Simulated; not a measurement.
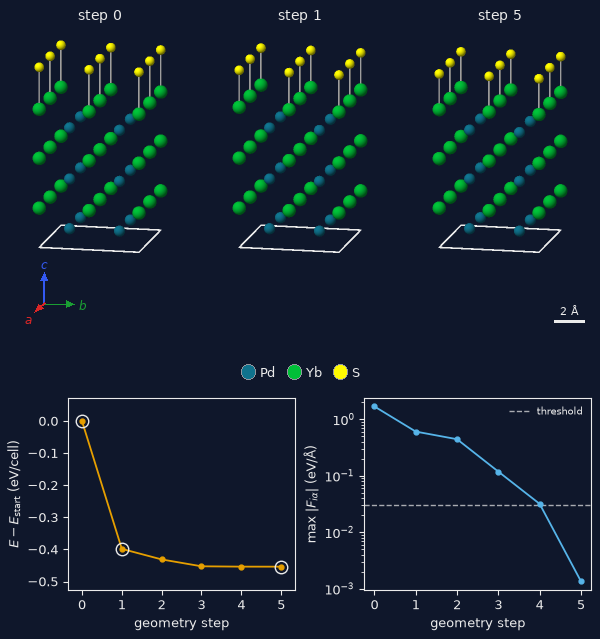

Frames of a constrained relaxation of a slab of composition Yb3Pd3S (cut from the Pm-3m phase), marked on the history of the run. The picture is a ball-and-stick view of the 2 × 2 repeat of the cell, outlined in the plane, without the vacuum, seen slightly off an axis.

The slab is the (1 0 0) face of YbPd with S on it. 3 atoms are held fixed.

Method: DFT r2SCAN, scalar-relativistic, plane waves, PAW. (plane-wave cutoff 500 eV; k-point mesh 8 × 8 × 1; occupations gaussian; smearing width 0.1 eV; no spin polarisation; dipole correction; atoms relaxed in a fixed cell; force threshold 0.03 eV/Å; at most 70 steps)

What happens along the run?

The largest move is that of the S atom, 0.46 Å along the normal (−c). By element the largest moves are S 0.46 Å, Pd 0.16 Å, Yb 0.02 Å. The lattice vectors keep their values. Among the contacts that change: S–Yb 2.920 → 2.486 Å, Pd–Yb 3.053 → 2.973 Å, Pd–Yb 2.922 → 2.995 Å, Yb–Yb 3.465 → 3.446 Å. Over 5 geometry steps the energy falls by 0.454 eV per cell of the calculation. The largest force component goes from 1.7 to 0.0014 eV/Å. The run took 3.3 min on 4 threads of Arm Neoverse V2, on a shared host, peak memory 1.7 GiB. From step 0 to 1: the S atom moves most (0.20 Å), energy −0.398 eV per cell of the calculation. From step 1 to 5: the S atom moves most (0.26 Å), energy −55.5 meV per cell of the calculation.

```json
{"step": "0", "E − E(0), meV/atom": "0.00", "largest force component, eV/Å": "1.6923"}
{"step": "1", "E − E(0), meV/atom": "-56.90", "largest force component, eV/Å": "0.6080"}
{"step": "2", "E − E(0), meV/atom": "-61.60", "largest force component, eV/Å": "0.4455"}
{"step": "3", "E − E(0), meV/atom": "-64.65", "largest force component, eV/Å": "0.1189"}
{"step": "4", "E − E(0), meV/atom": "-64.81", "largest force component, eV/Å": "0.0319"}
{"step": "5", "E − E(0), meV/atom": "-64.82", "largest force component, eV/Å": "0.0014"}
```

Limits of the set-up: the periodic images lie only 3.5 Å apart, so the values are limited by the cell's size; 4f states are treated without a Hubbard U.
